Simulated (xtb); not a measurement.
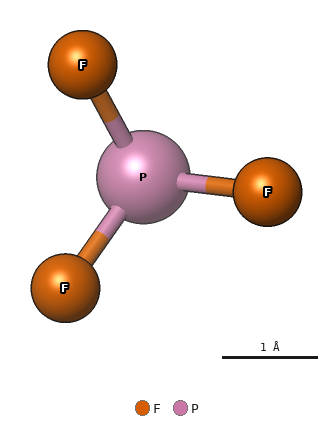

The structure as given in the input (ball-and-stick view, seen at a tilt).

## Geometry relaxation of PF$_{3}$ (part 1 of 2)

The run: geometry relaxation of PF$_{3}$. Method and program: GFN2-xTB (xtb 6.7.1 later snapshot).

The geometry comes from this level: PBE0-D4/def2-TZVP.

### The input (input.xyz)
```
4

F      0.83440000    -0.66320000     0.87450000
P     -0.29750000     0.31460000     0.39230000
F     -1.06190000    -0.69650000    -0.53690000
F      0.52500000     1.04520000    -0.73000000
```

Hardware: 1 thread of Arm Neoverse N1, 98 GiB of memory available, shared host.

Command:
```bash
xtb input.xyz --opt vtight -c 0 > run.log
```

### The program's output
```
* xtb version 6.7.1
   ID    Z sym.   atoms
    1    9 F      1, 3, 4
    2   15 P      2

           -------------------------------------------------
          |                Calculation Setup                |
           -------------------------------------------------

          program call               : xtb input.xyz --opt vtight -c 0
          coordinate file            : input.xyz
          omp threads                :                     1

           -------------------------------------------------
          |                 G F N 2 - x T B                 |
           -------------------------------------------------

      * Hamiltonian:
        H0-scaling (s, p, d)           1.850000    2.230000    2.230000
        zeta-weighting                 0.500000
      * Dispersion:
        s8                             2.700000
        a1                             0.520000
        a2                             5.000000
        s9                             5.000000
      * Repulsion:
        kExp                           1.500000    1.000000
        rExp                           1.000000
      * Coulomb:
        alpha                          2.000000
        third order                    shell-resolved
        anisotropic                    true
        a3                             3.000000
        a5                             4.000000
        cn-shift                       1.200000
        cn-exp                         4.000000
        max-rad                        5.000000

          ...................................................
          :                      SETUP                      :
          :.................................................:
          :  # basis functions                  22          :
          :  # atomic orbitals                  21          :
          :  # shells                            9          :
          :  # electrons                        26          :
          :  max. iterations                   250          :
          :  Hamiltonian                  GFN2-xTB          :
          :  restarted?                      false          :
          :  GBSA solvation                  false          :
          :  PC potential                    false          :
          :  electronic temp.          300.0000000     K    :
          :  accuracy                    1.0000000          :
          :  -> integral cutoff          0.2500000E+02      :
          :  -> integral neglect         0.1000000E-07      :
          :  -> SCF convergence          0.1000000E-05 Eh   :
          :  -> wf. convergence          0.1000000E-03 e    :
          :  Broyden damping             0.4000000          :
          :  net charge                          0          :
          :  unpaired electrons                  0          :
          ...................................................

 iter      E             dE          RMSdq      gap      omega  full diag
   1    -16.8364381 -0.168364E+02  0.112E+01    7.89       0.0  T
   2    -16.8605796 -0.241415E-01  0.558E+00    7.70       1.0  T
   3    -16.8686836 -0.810397E-02  0.127E+00    7.38       1.0  T
   4    -16.8687175 -0.338787E-04  0.865E-01    7.41       1.0  T
   5    -16.8691163 -0.398795E-03  0.191E-01    7.37       1.0  T
   6    -16.8691459 -0.296545E-04  0.860E-03    7.36       5.8  T
   7    -16.8691457  0.260250E-06  0.188E-02    7.36       2.7  T
   8    -16.8691459 -0.270464E-06  0.335E-04    7.36     149.1  T
   9    -16.8691459  0.278639E-10  0.244E-04    7.36     205.2  T

   *** convergence criteria satisfied after 9 iterations ***

         #    Occupation            Energy/Eh            Energy/eV
      -------------------------------------------------------------
         1        2.0000           -0.8844721             -24.0677
       ...           ...                  ...                  ...
         7        2.0000           -0.5912618             -16.0891
         8        2.0000           -0.5624492             -15.3050
         9        2.0000           -0.5624488             -15.3050
        10        2.0000           -0.5470691             -14.8865
        11        2.0000           -0.5467816             -14.8787
        12        2.0000           -0.5467762             -14.8785
        13        2.0000           -0.4724637             -12.8564 (HOMO)
        14                         -0.2019330              -5.4949 (LUMO)
        15                         -0.2019213              -5.4946
        16                          0.0683219               1.8591
        17                          0.1346504               3.6640
        18                          0.1346613               3.6643
       ...                                ...                  ...
        21                          1.0174246              27.6855
      -------------------------------------------------------------
                  HL-Gap            0.2705307 Eh            7.3615 eV
             Fermi-level           -0.3371984 Eh           -9.1756 eV

 SCC (total)                   0 d,  0 h,  0 min,  0.003 sec
 SCC setup                      ...        0 min,  0.000 sec (  2.138%)
 Dispersion                     ...        0 min,  0.000 sec (  0.568%)
 classical contributions        ...        0 min,  0.000 sec (  0.156%)
 integral evaluation            ...        0 min,  0.001 sec ( 14.492%)
 iterations                     ...        0 min,  0.002 sec ( 56.074%)
 molecular gradient             ...        0 min,  0.001 sec ( 22.615%)
 printout                       ...        0 min,  0.000 sec (  3.532%)

         :::::::::::::::::::::::::::::::::::::::::::::::::::::
         ::                     SUMMARY                     ::
         :::::::::::::::::::::::::::::::::::::::::::::::::::::
         :: total energy             -16.841186726726 Eh    ::
         :: gradient norm              0.058056065861 Eh/a0 ::
         :: HOMO-LUMO gap              7.361514813750 eV    ::
         ::.................................................::
         :: SCC energy               -16.869145903118 Eh    ::
         :: -> isotropic ES            0.036255383720 Eh    ::
         :: -> anisotropic ES          0.003678255593 Eh    ::
         :: -> anisotropic XC         -0.000670459272 Eh    ::
         :: -> dispersion             -0.001536777774 Eh    ::
         :: repulsion energy           0.027959176393 Eh    ::
         :: add. restraining           0.000000000000 Eh    ::
         :: total charge               0.000000000000 e     ::
         :::::::::::::::::::::::::::::::::::::::::::::::::::::

      -----------------------------------------------------------
     |                   =====================                   |
     |                        A N C O P T                        |
     |                   =====================                   |
     |               Approximate Normal Coordinate               |
     |                Rational Function Optimizer                |
      -----------------------------------------------------------

          ...................................................
          :                      SETUP                      :
          :.................................................:
          :   optimization level         verytight          :
          :   max. optcycles                   200          :
          :   ANC micro-cycles                  20          :
          :   degrees of freedom                 6          :
          :.................................................:
          :   RF solver                   davidson          :
          :   write xtbopt.log                true          :
          :   linear?                        false          :
          :   energy convergence         0.1000000E-06 Eh   :
          :   grad. convergence          0.2000000E-03 Eh/α :
          :   maximum RF displ.          1.0000000          :
          :   Hlow (freq-cutoff)         0.1000000E-01      :
          :   Hmax (freq-cutoff)         5.0000000          :
          :   S6 in model hess.         20.0000000          :
          ...................................................

generating ANC from exact Hessian ...
Using Lindh-Hessian (1995)
 Shifting diagonal of input Hessian by    0.0000000000000000
 Lowest  eigenvalues of input Hessian
    0.000000    0.000000    0.000000    0.000000    0.000000    0.000000
    0.204371    0.204412    0.270672    1.642453    1.901672    1.901916
 Highest eigenvalues
    0.204371    0.204412    0.270672    1.642453    1.901672    1.901916

........................................................................
.............................. CYCLE    1 ..............................
........................................................................

 iter      E             dE          RMSdq      gap      omega  full diag
   1    -16.8691459 -0.168691E+02  0.193E-05    7.36       0.0  T
   2    -16.8691459 -0.298428E-12  0.645E-06    7.36    7747.2  T
   3    -16.8691459 -0.319744E-13  0.177E-06    7.36   28293.5  T
     SCC iter.                  ...        0 min,  0.001 sec
     gradient                   ...        0 min,  0.001 sec
 * total energy  :   -16.8411867 Eh     change       -0.4506973E-10 Eh
   gradient norm :     0.0580590 Eh/α   predicted     0.0000000E+00 (-100.00%)
   displ. norm   :     0.0816741 α      lambda       -0.3322721E-02
   maximum displ.:     0.0747049 α      in ANC's #3, #4, #2, ...

........................................................................
.............................. CYCLE    2 ..............................
........................................................................

 iter      E             dE          RMSdq      gap      omega  full diag
   1    -16.8691271 -0.168691E+02  0.503E-01    7.21       0.0  T
   2    -16.8691745 -0.474050E-04  0.248E-01    7.21       1.0  T
   3    -16.8691857 -0.111535E-04  0.439E-02    7.21       1.1  T
   4    -16.8691859 -0.186056E-06  0.120E-02    7.21       4.2  T
   5    -16.8691859 -0.173981E-07  0.101E-03    7.21      49.5  T
   6    -16.8691859 -0.561258E-10  0.579E-04    7.21      86.4  T
   7    -16.8691859 -0.183142E-10  0.169E-05    7.21    2957.8  T
     SCC iter.                  ...        0 min,  0.001 sec
     gradient                   ...        0 min,  0.001 sec
 * total energy  :   -16.8436364 Eh     change       -0.2449685E-02 Eh
   gradient norm :     0.0299225 Eh/α   predicted    -0.1672445E-02 ( -31.73%)
   displ. norm   :     0.0666751 α      lambda       -0.1439117E-02
   maximum displ.:     0.0576711 α      in ANC's #3, #4, #2, ...

........................................................................
.............................. CYCLE    3 ..............................
........................................................................

 iter      E             dE          RMSdq      gap      omega  full diag
   1    -16.8672930 -0.168673E+02  0.433E-01    7.05       0.0  T
   2    -16.8673342 -0.411966E-04  0.208E-01    7.05       1.0  T
   3    -16.8673431 -0.882887E-05  0.391E-02    7.05       1.3  T
   4    -16.8673432 -0.173873E-06  0.121E-02    7.05       4.1  T
   5    -16.8673433 -0.122937E-07  0.953E-04    7.05      52.5  T
   6    -16.8673433 -0.565734E-10  0.533E-04    7.05      93.8  T
     SCC iter.                  ...        0 min,  0.001 sec
     gradient                   ...        0 min,  0.001 sec
 * total energy  :   -16.8443656 Eh     change       -0.7292027E-03 Eh
   gradient norm :     0.0048121 Eh/α   predicted    -0.7227583E-03 (  -0.88%)
   displ. norm   :     0.0073374 α      lambda       -0.2904622E-04
   maximum displ.:     0.0064467 α      in ANC's #3, #4, #5, ...

........................................................................
.............................. CYCLE    4 ..............................
........................................................................

 iter      E             dE          RMSdq      gap      omega  full diag
   1    -16.8670389 -0.168670E+02  0.357E-02    7.04       0.0  T
   2    -16.8670390 -0.359527E-07  0.206E-02    7.04       2.4  T
   3    -16.8670390 -0.724039E-08  0.190E-03    7.04      26.3  T
   4    -16.8670390 -0.946621E-09  0.477E-04    7.04     104.8  T
   5    -16.8670390 -0.248228E-10  0.432E-05    7.04    1158.6  T
     SCC iter.                  ...        0 min,  0.001 sec
     gradient                   ...        0 min,  0.001 sec
 * total energy  :   -16.8443888 Eh     change       -0.2322815E-04 Eh
   gradient norm :     0.0028142 Eh/α   predicted    -0.1452569E-04 ( -37.47%)
   displ. norm   :     0.0116199 α      lambda       -0.2639243E-04
   maximum displ.:     0.0105509 α      in ANC's #3, #4, #5, ...

........................................................................
.............................. CYCLE    5 ..............................
........................................................................
```

Timing: the xtb run behind this (4 atoms in its input) took 0.05 s on one thread of Arm Neoverse N1. The machine was shared, so the time is rough.
